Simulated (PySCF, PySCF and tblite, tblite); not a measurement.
# C6H11NSe: a path driven as rotation about a bond, and NMR exchange, part 2 of 2

PySCF and tblite. Atoms count from 0. The steps go on from the part before.

## 10. Shieldings, saddle of leg 2: B3LYP/pcSseg-1 in methanol

The job: settings as JSON, then the geometry in Å.

```
{"job": {"kind": "nmr", "xc": "B3LYP", "basis": "pcSseg-1", "solvent": "methanol", "pop": false}, "charge": 0, "multiplicity": 1}
C      3.058148    -0.072751    -0.569102
C      2.054186    -0.553912     0.143882
C      0.685711    -0.723777    -0.372277
Se     0.347362    -2.248210    -1.278069
N     -0.221907     0.214472    -0.128347
C      0.075370     1.402497     0.634908
C     -1.595045     0.086285    -0.573049
C     -2.451725    -0.656296     0.446086
H      4.060591    -0.028837    -0.179856
H      2.912686     0.284888    -1.574874
H      2.213077    -0.937877     1.145525
H     -0.601399     1.475197     1.488887
H      1.101590     1.375118     0.993762
H     -0.056673     2.289953     0.010464
H     -1.599164    -0.464926    -1.516919
H     -1.988983     1.090251    -0.748147
H     -2.461176    -0.138914     1.403058
H     -2.061023    -1.660259     0.592858
H     -3.471628    -0.732899     0.081209
```

Standard output:

```text
coarse grid: 70728 points
cycle   1  E = -2691.2344663949  dE = -6.193e-02  |g| = 7.824e-01  |ddm| = 3.987e+00
cycle   2  E = -2691.1975982779  dE =  3.687e-02  |g| = 6.754e-01  |ddm| = 1.063e+00
cycle   3  E = -2691.2744936156  dE = -7.690e-02  |g| = 3.402e-01  |ddm| = 8.272e-01
cycle   4  E = -2691.3007442612  dE = -2.625e-02  |g| = 7.156e-02  |ddm| = 3.503e-01
cycle   5  E = -2691.3018048059  dE = -1.061e-03  |g| = 1.929e-02  |ddm| = 7.994e-02
cycle   6  E = -2691.3019029387  dE = -9.813e-05  |g| = 4.449e-03  |ddm| = 2.352e-02
cycle   7  E = -2691.3019065883  dE = -3.650e-06  |g| = 2.159e-03  |ddm| = 4.907e-03
final grid: 150408 points
cycle   8  E = -2691.3018913672  dE =  2.507e-06  |g| = 4.035e-03  |ddm| = 4.966e-03
cycle   9  E = -2691.3018815191  dE =  9.848e-06  |g| = 7.718e-03  |ddm| = 8.288e-03
cycle  10  E = -2691.3018950749  dE = -1.356e-05  |g| = 3.307e-04  |ddm| = 5.407e-03
cycle  11  E = -2691.3018951047  dE = -2.976e-08  |g| = 5.826e-05  |ddm| = 3.418e-04
cycle  12  E = -2691.3018951051  dE = -4.552e-10  |g| = 1.161e-05  |ddm| = 4.125e-05
converged SCF energy = -2691.3018951051

GIAO shielding tensors (ppm)
atom      isotropic    diamagn.    paramagn.     s11        s22        s33       span
  0 C       60.810     251.978    -191.168    -44.622     62.074    164.977    209.599
  1 C       31.027     258.010    -226.983    -90.301     49.604    133.779    224.080
  2 C      -42.816     254.633    -297.449   -192.363    -39.349    103.265    295.628
  3 Se    1117.773    3001.522   -1883.749    491.847   1138.904   1722.569   1230.722
  4 N       54.952     333.546    -278.595    -99.098     87.075    176.879    275.977
  5 C      139.333     248.179    -108.846    115.129    127.335    175.535     60.406
  6 C      129.750     246.380    -116.630    104.516    121.149    163.586     59.070
  7 C      171.846     246.567     -74.721    150.459    179.970    185.107     34.648
  8 H       26.444      27.993      -1.549     23.648     26.055     29.627      5.980
  9 H       26.456      31.411      -4.955     22.096     25.938     31.333      9.237
 10 H       24.784      30.990      -6.206     22.287     25.239     26.825      4.537
 11 H       28.458      31.347      -2.889     23.887     27.450     34.038     10.151
 12 H       27.566      32.053      -4.487     21.958     29.746     30.994      9.036
 13 H       28.628      30.856      -2.228     24.990     25.979     34.916      9.926
 14 H       26.532      31.363      -4.831     21.641     28.699     29.256      7.615
 15 H       28.459      31.029      -2.570     23.910     28.031     33.435      9.525
 16 H       30.569      30.438       0.131     25.834     29.369     36.503     10.670
 17 H       29.988      30.872      -0.884     23.878     32.154     33.933     10.055
 18 H       30.959      27.662       3.297     26.723     27.517     38.637     11.915
```

Run time: 41 s. Hardware: 1 thread of Arm Neoverse V2, shared host; peak memory 1 GiB.

Key values: HOMO -5.50 eV, LUMO -1.14 eV; dipole 7.18 D.

## 11. Shieldings, end: B3LYP/pcSseg-1 in methanol

The job: settings as JSON, then the geometry in Å.

```
{"job": {"kind": "nmr", "xc": "B3LYP", "basis": "pcSseg-1", "solvent": "methanol", "pop": false}, "charge": 0, "multiplicity": 1}
C      2.879536     0.222697    -0.335630
C      2.088345    -0.750813     0.099740
C      0.671745    -0.889016    -0.220441
Se     0.193445    -2.511489    -0.873538
N     -0.174901     0.128096    -0.088803
C      0.155596     1.351083     0.603631
C     -1.552726     0.030715    -0.530522
C     -2.465320    -0.537149     0.550824
H      3.940503     0.201931    -0.155135
H      2.510092     1.050312    -0.918284
H      2.512700    -1.603721     0.612539
H     -0.653214     1.602973     1.291536
H      1.076607     1.235326     1.170015
H      0.273601     2.175520    -0.104962
H     -1.586271    -0.619816    -1.407653
H     -1.880873     1.031485    -0.823177
H     -2.452061     0.082929     1.444683
H     -2.142795    -1.540960     0.815935
H     -3.483985    -0.589426     0.178125
```

Standard output:

```text
coarse grid: 70728 points
cycle   1  E = -2691.2379953136  dE = -6.343e-02  |g| = 7.753e-01  |ddm| = 3.993e+00
cycle   2  E = -2691.2062232376  dE =  3.177e-02  |g| = 6.542e-01  |ddm| = 1.049e+00
cycle   3  E = -2691.2767637594  dE = -7.054e-02  |g| = 3.332e-01  |ddm| = 7.942e-01
cycle   4  E = -2691.3016871544  dE = -2.492e-02  |g| = 7.214e-02  |ddm| = 3.403e-01
cycle   5  E = -2691.3027440166  dE = -1.057e-03  |g| = 2.039e-02  |ddm| = 8.093e-02
cycle   6  E = -2691.3028502751  dE = -1.063e-04  |g| = 5.431e-03  |ddm| = 2.564e-02
cycle   7  E = -2691.3028561625  dE = -5.887e-06  |g| = 2.024e-03  |ddm| = 5.441e-03
final grid: 150408 points
cycle   8  E = -2691.3028022470  dE =  2.133e-06  |g| = 3.696e-03  |ddm| = 5.314e-03
cycle   9  E = -2691.3027938416  dE =  8.405e-06  |g| = 7.016e-03  |ddm| = 7.957e-03
cycle  10  E = -2691.3028054799  dE = -1.164e-05  |g| = 2.946e-04  |ddm| = 5.197e-03
cycle  11  E = -2691.3028055036  dE = -2.370e-08  |g| = 5.048e-05  |ddm| = 3.444e-04
cycle  12  E = -2691.3028055038  dE = -2.424e-10  |g| = 9.638e-06  |ddm| = 3.307e-05
converged SCF energy = -2691.3028055038

GIAO shielding tensors (ppm)
atom      isotropic    diamagn.    paramagn.     s11        s22        s33       span
  0 C       58.250     254.951    -196.702    -44.599     53.881    165.468    210.067
  1 C       36.006     255.445    -219.439    -77.536     60.072    125.482    203.018
  2 C      -38.908     254.205    -293.112   -182.809    -37.282    103.368    286.177
  3 Se    1123.964    3001.852   -1877.888    613.342   1006.879   1751.671   1138.329
  4 N       61.108     333.231    -272.122    -83.892     87.157    180.060    263.952
  5 C      138.925     248.545    -109.620    116.283    127.006    173.486     57.203
  6 C      128.139     246.298    -118.159    105.638    116.217    162.563     56.925
  7 C      172.363     246.573     -74.209    151.230    179.462    186.398     35.169
  8 H       26.156      27.840      -1.684     23.572     26.211     28.684      5.112
  9 H       26.446      32.716      -6.270     22.195     26.003     31.140      8.945
 10 H       24.821      30.483      -5.662     21.452     22.627     30.386      8.934
 11 H       28.437      31.513      -3.076     23.453     28.097     33.761     10.308
 12 H       27.622      32.531      -4.909     22.750     29.201     30.914      8.164
 13 H       28.381      31.282      -2.901     24.988     25.496     34.660      9.672
 14 H       26.719      31.363      -4.644     22.004     29.019     29.134      7.131
 15 H       28.387      31.177      -2.790     23.668     27.971     33.523      9.855
 16 H       30.521      30.399       0.122     25.814     29.397     36.354     10.540
 17 H       29.802      30.787      -0.985     23.390     32.090     33.926     10.536
 18 H       30.960      27.702       3.258     26.802     27.494     38.585     11.783
```

Run time: 41 s. Hardware: 1 thread of Arm Neoverse V2, shared host; peak memory 1 GiB.

This run: HOMO -5.57 eV, LUMO -1.67 eV; dipole 7.25 D.

## 12. Single-point energy, saddle of leg 1: B3LYP/pcSseg-1 in methanol

The job: settings as JSON, then the geometry in Å.

```
{"job": {"kind": "sp", "xc": "B3LYP", "basis": "pcSseg-1", "solvent": "methanol", "pop": false}, "charge": 0, "multiplicity": 1}
C      3.182357    -0.740399    -0.457730
C      2.085083    -0.124771    -0.026938
C      0.746507    -0.391484    -0.532057
Se     0.476788    -1.779153    -1.673566
N     -0.261642     0.395602    -0.133895
C     -0.089804     1.445090     0.849046
C     -1.618482     0.180193    -0.594214
C     -2.389226    -0.743456     0.342579
H      4.152407    -0.508033    -0.054173
H      3.138324    -1.492860    -1.227256
H      2.181070     0.625327     0.744535
H      0.284929     1.047930     1.795433
H      0.596459     2.214702     0.487555
H     -1.054247     1.910592     1.037801
H     -1.579649    -0.265230    -1.590641
H     -2.113648     1.151510    -0.671135
H     -2.432943    -0.331581     1.348776
H     -1.902430    -1.715015     0.381574
H     -3.401853    -0.878963    -0.025694
```

Standard output:

```text
coarse grid: 70728 points
cycle   1  E = -2691.2360513371  dE = -6.754e-02  |g| = 7.766e-01  |ddm| = 4.075e+00
cycle   2  E = -2691.1949282198  dE =  4.112e-02  |g| = 6.858e-01  |ddm| = 1.120e+00
cycle   3  E = -2691.2719745036  dE = -7.705e-02  |g| = 3.657e-01  |ddm| = 8.615e-01
cycle   4  E = -2691.3017852913  dE = -2.981e-02  |g| = 7.746e-02  |ddm| = 3.649e-01
cycle   5  E = -2691.3029825714  dE = -1.197e-03  |g| = 2.415e-02  |ddm| = 8.057e-02
cycle   6  E = -2691.3031131676  dE = -1.306e-04  |g| = 7.548e-03  |ddm| = 2.539e-02
cycle   7  E = -2691.3031256436  dE = -1.248e-05  |g| = 1.983e-03  |ddm| = 7.349e-03
cycle   8  E = -2691.3031266425  dE = -9.989e-07  |g| = 5.604e-04  |ddm| = 2.103e-03
final grid: 150408 points
cycle   9  E = -2691.3030712839  dE =  2.055e-08  |g| = 9.000e-04  |ddm| = 3.423e-03
cycle  10  E = -2691.3030708987  dE =  3.851e-07  |g| = 1.558e-03  |ddm| = 1.883e-03
cycle  11  E = -2691.3030714758  dE = -5.771e-07  |g| = 1.569e-04  |ddm| = 1.243e-03
cycle  12  E = -2691.3030714802  dE = -4.372e-09  |g| = 3.171e-05  |ddm| = 1.400e-04
cycle  13  E = -2691.3030714805  dE = -2.387e-10  |g| = 6.100e-06  |ddm| = 2.909e-05
converged SCF energy = -2691.3030714805
```

Wall time 23 s (1 thread of Arm Neoverse V2, shared host); peak memory 0.94 GiB.

Key values: HOMO -5.50 eV, LUMO -2.06 eV; dipole 7.13 D.

Single-point energy, minimum 1: B3LYP/pcSseg-1 in methanol:

The job: settings as JSON, then the geometry in Å.

```
{"job": {"kind": "sp", "xc": "B3LYP", "basis": "pcSseg-1", "solvent": "methanol", "pop": false}, "charge": 0, "multiplicity": 1}
C      3.176438    -0.562501    -0.451468
C      2.033557    -0.280077     0.161696
C      0.720966    -0.470043    -0.445713
Se     0.484152    -1.845919    -1.602353
N     -0.266706     0.359984    -0.095560
C     -0.041856     1.457255     0.818979
C     -1.632175     0.142780    -0.524875
C     -2.400214    -0.715962     0.474182
H      4.127701    -0.438145     0.035830
H      3.188318    -0.926346    -1.465447
H      2.045280     0.086174     1.180451
H      0.051269     1.107621     1.851739
H      0.862979     2.002772     0.548383
H     -0.886135     2.141760     0.766148
H     -1.611216    -0.359299    -1.494707
H     -2.116633     1.114273    -0.649062
H     -2.440624    -0.237552     1.450600
H     -1.913820    -1.683507     0.575299
H     -3.414348    -0.874677     0.119558
```

Standard output:

```text
coarse grid: 70728 points
cycle   1  E = -2691.2375329907  dE = -6.753e-02  |g| = 7.756e-01  |ddm| = 4.039e+00
cycle   2  E = -2691.2017793253  dE =  3.575e-02  |g| = 6.669e-01  |ddm| = 1.081e+00
cycle   3  E = -2691.2746044211  dE = -7.283e-02  |g| = 3.505e-01  |ddm| = 8.334e-01
cycle   4  E = -2691.3021882773  dE = -2.758e-02  |g| = 7.485e-02  |ddm| = 3.569e-01
cycle   5  E = -2691.3033271040  dE = -1.139e-03  |g| = 2.193e-02  |ddm| = 8.084e-02
cycle   6  E = -2691.3034420094  dE = -1.149e-04  |g| = 6.361e-03  |ddm| = 2.462e-02
cycle   7  E = -2691.3034505649  dE = -8.556e-06  |g| = 1.951e-03  |ddm| = 6.321e-03
final grid: 150408 points
cycle   8  E = -2691.3034376122  dE =  1.837e-06  |g| = 3.451e-03  |ddm| = 5.390e-03
cycle   9  E = -2691.3034304893  dE =  7.123e-06  |g| = 6.412e-03  |ddm| = 7.995e-03
cycle  10  E = -2691.3034405328  dE = -1.004e-05  |g| = 3.586e-04  |ddm| = 5.169e-03
cycle  11  E = -2691.3034405650  dE = -3.222e-08  |g| = 5.964e-05  |ddm| = 3.571e-04
cycle  12  E = -2691.3034405656  dE = -5.366e-10  |g| = 2.603e-05  |ddm| = 6.750e-05
converged SCF energy = -2691.3034405656
```

Run time: 22 s. Hardware: 1 thread of Arm Neoverse V2, shared host; peak memory 0.96 GiB.

In short: HOMO -5.48 eV, LUMO -1.87 eV; dipole 7.10 D.

## 13. Barriers, rates and exchange

The job: settings as JSON, then the geometry in Å.

```
{"job": {"smiles": "C=CC(=[Se])N(C)CC", "charge": 0, "mult": 1, "motion": "rotation", "what": "diene or enone", "atoms": [1, 2], "drives": [{"terms": [["t", [0, 1, 2, 3], 0.25], ["t", [0, 1, 2, 4], 0.25], ["t", [10, 1, 2, 3], 0.25], ["t", [10, 1, 2, 4], 0.25]], "by": 180, "n": 12}], "study": "path", "level": {"kind": "nmr", "xc": "B3LYP", "basis": "pcSseg-1", "solvent": "methanol"}, "fields": [100, 300, 700], "first": 1, "seed": 696, "kind": "path"}, "charge": 0, "multiplicity": 1}
C      3.100774    -0.837504    -0.145610
C      2.102065     0.035738    -0.193259
C      0.739418    -0.311388    -0.576896
Se     0.463692    -1.665337    -1.750266
N     -0.261559     0.420322    -0.079664
C     -0.051857     1.377230     0.984457
C     -1.632189     0.239821    -0.510511
C     -2.368596    -0.783610     0.346741
H      4.103082    -0.540139     0.108932
H      2.937905    -1.880207    -0.362659
H      2.285193     1.078981     0.031650
H      0.679464     1.006333     1.702574
H      0.292219     2.338487     0.589528
H     -0.993540     1.538157     1.505814
H     -1.623118    -0.100232    -1.548841
H     -2.131332     1.211565    -0.465786
H     -2.374802    -0.487354     1.393724
H     -1.882203    -1.751916     0.259987
H     -3.394418    -0.879697     0.003605
```

Standard output:

```text
stationary points (kcal/mol above the start)
  n  kind          group   xTB      DFT    lowest mode
  0  minimum      C1       0.00     0.00      55.9
  1  saddle       C1       0.62     0.82     -81.2
  2  intermediate C1       0.37     0.62      48.3
  3  saddle       C1       1.76     1.64     -74.9
  4  minimum      C1       0.58     0.82      71.0

GFN2-xTB energies: T/K, barrier G, reaction G (kcal/mol), k forward, k back (1/s)
 150.00     1.35     0.66   2.91e+10   2.71e+11
 200.00     1.40     0.67    9.6e+10   5.15e+11
 250.00     1.46     0.66   1.94e+11   7.37e+11
 298.15     1.53     0.66   3.02e+11   9.16e+11
 350.00     1.62     0.65   4.24e+11   1.07e+12
 400.00     1.71     0.63   5.39e+11   1.19e+12
 500.00     1.92     0.60   7.55e+11   1.37e+12

B3LYP/pcSseg-1 + D3(BJ), IEF-PCM methanol energies: T/K, barrier G, reaction G (kcal/mol), k forward, k back (1/s)
 150.00     1.23     0.90   3.53e+10   7.23e+11
 200.00     1.28     0.90   1.03e+11   9.97e+11
 250.00     1.34     0.90   1.95e+11   1.19e+12
 298.15     1.41     0.89   2.96e+11   1.33e+12
 350.00     1.50     0.88   4.08e+11   1.45e+12
 400.00     1.59     0.87   5.15e+11   1.53e+12
 500.00     1.80     0.83   7.18e+11   1.66e+12
```

Barriers by level (kcal/mol; entropies in cal/(mol K)). Zero-point and thermal terms come from xTB in every row. ΔG‡ leaves symmetry out; the rate counts one path and all 2 saddles; effective ΔG‡, where given, is the barrier that would give that rate by Eyring's equation alone:

```
                                    level   ΔE‡  with zero-point   ΔH‡   ΔS‡  ΔG‡ (298 K)  ΔE of reaction  k at 298 K (1/s)  effective ΔG‡
                                 GFN2-xTB  1.76             1.29  0.99  -1.8         1.53            0.58             3e+11           1.79
B3LYP/pcSseg-1 + D3(BJ), IEF-PCM methanol  1.64             1.17  0.87  -1.8         1.41            0.82             3e+11           1.80
```

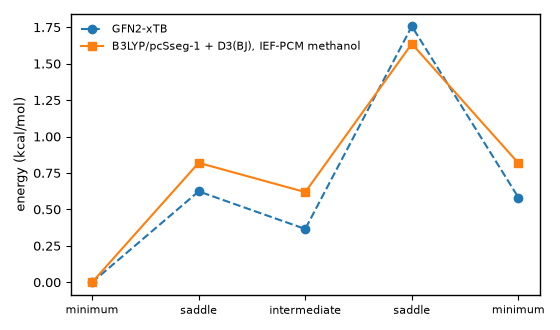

The xTB stationary points, at both levels.

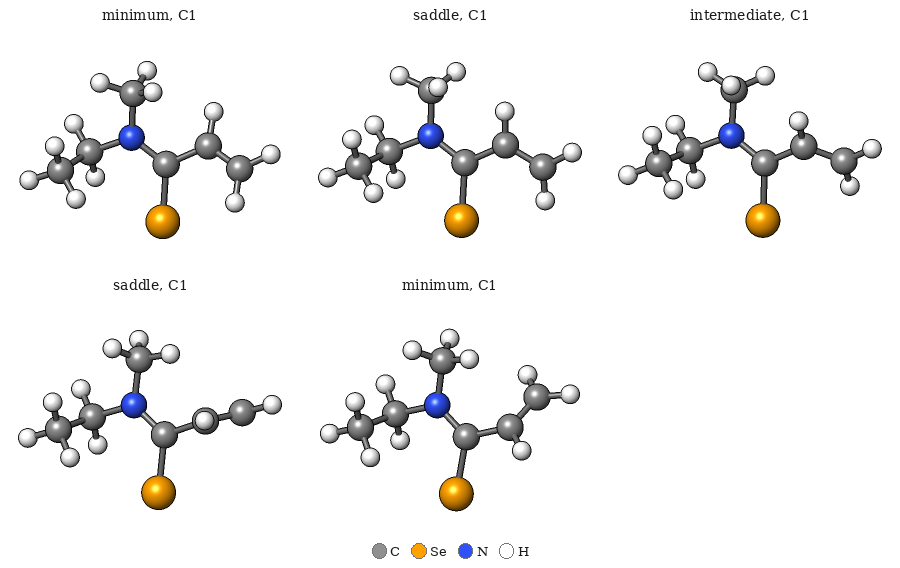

The stationary points in order.

Sites that the driver pairs across this motion, and where their lines would merge (no couplings; faster rotations or exchange between molecules can average them sooner):

```
nucleus      sites: shielding (ppm)  proton frequency (MHz)  spread (Hz)  coalescence (K)  lines at 298 K
    ¹³C    C0: 40.9; C0 (end): 58.2                     700         3046         below 40               –
   ⁷⁷Se  Se3: 1144; Se3 (end): 1124                     700         2724         below 40               –
     ¹H  H9: 24.88; H9 (end): 26.45                     700         1093         below 40               –
    ¹³C  C6: 124.7; C6 (end): 128.1                     700          611         below 40               –
    ¹³C  C7: 169.6; C7 (end): 172.4                     700          479         below 40               –
    ¹³C    C1: 38.1; C1 (end): 36.0                     700          375         below 40               –
    ¹⁵N    N4: 66.3; N4 (end): 61.1                     700          370         below 40               –
    ¹³C  C5: 140.9; C5 (end): 138.9                     700          348         below 40               –
```

Rows that set an atom against itself at the end compare its shielding in the two forms.

## 14. Outcome

The summary covers parts 1 to 2.

```
                                           quantity                             value
barrier (B3LYP/pcSseg-1 + D3(BJ), IEF-PCM methanol)  ΔE‡ 1.6, ΔG‡(298 K) 1.4 kcal/mol
                                 barrier (GFN2-xTB)                  ΔE‡ 1.8 kcal/mol
                                      rate at 298 K                         3e+11 s⁻¹
                                    end of the path       0.8 kcal/mol from the start
```

What this shows: The barrier is 1.6 kcal/mol at the DFT level (xTB: 1.8); with thermal terms and the count of paths the DFT value gives a rate of 3e+11 s⁻¹ at 298 K. An error of 1.4 kcal/mol changes that rate tenfold.
